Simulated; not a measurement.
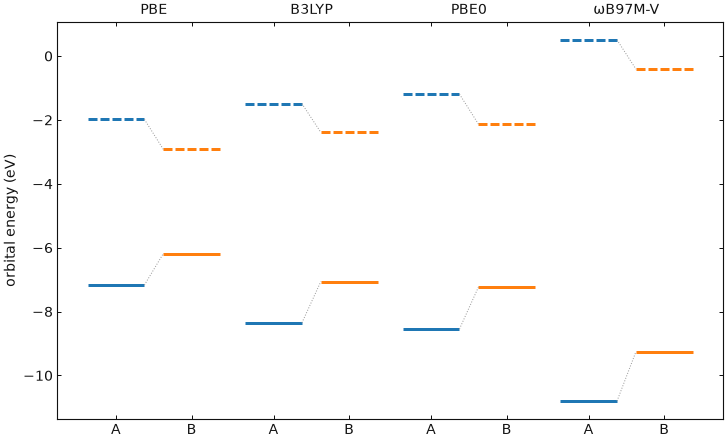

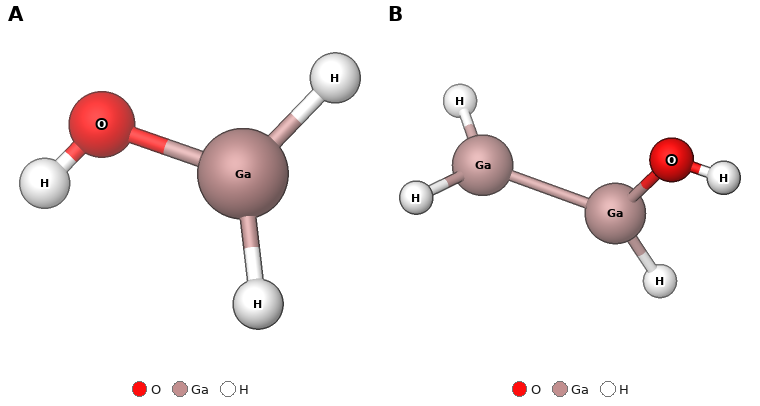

One change: A, GaH₃O (SMILES [OH][GaH2]), becomes B, Ga₂H₄O (SMILES [OH][GaH][GaH2]). H on Ga is replaced by GaH₂. HOMO (solid) and LUMO (dashed) computed in def2-TZVPP at PBE0-D4/def2-TZVP geometries, both minima by their frequencies, gas phase. Empty levels above zero depend strongly on the basis.

What does the change do to HOMO and LUMO?

Answer. PBE: the HOMO rises by 0.98 eV, the LUMO falls by 0.94 eV, and the separation goes from 5.19 to 3.27 eV. B3LYP: the HOMO rises by 1.29 eV, the LUMO falls by 0.90 eV, and the separation goes from 6.86 to 4.67 eV. PBE0: the HOMO rises by 1.31 eV, the LUMO falls by 0.94 eV, and the separation goes from 7.35 to 5.11 eV. ωB97M-V: the HOMO rises by 1.55 eV, the LUMO falls by 0.91 eV, and the separation goes from 11.31 to 8.85 eV.

Do the functionals agree on the effect?

Answer. They agree on the direction for both levels; the HOMO shift lies between 0.98 and 1.55 eV and the LUMO shift between −0.94 and −0.90 eV, while the separations themselves differ by up to 6.1 eV between functionals.
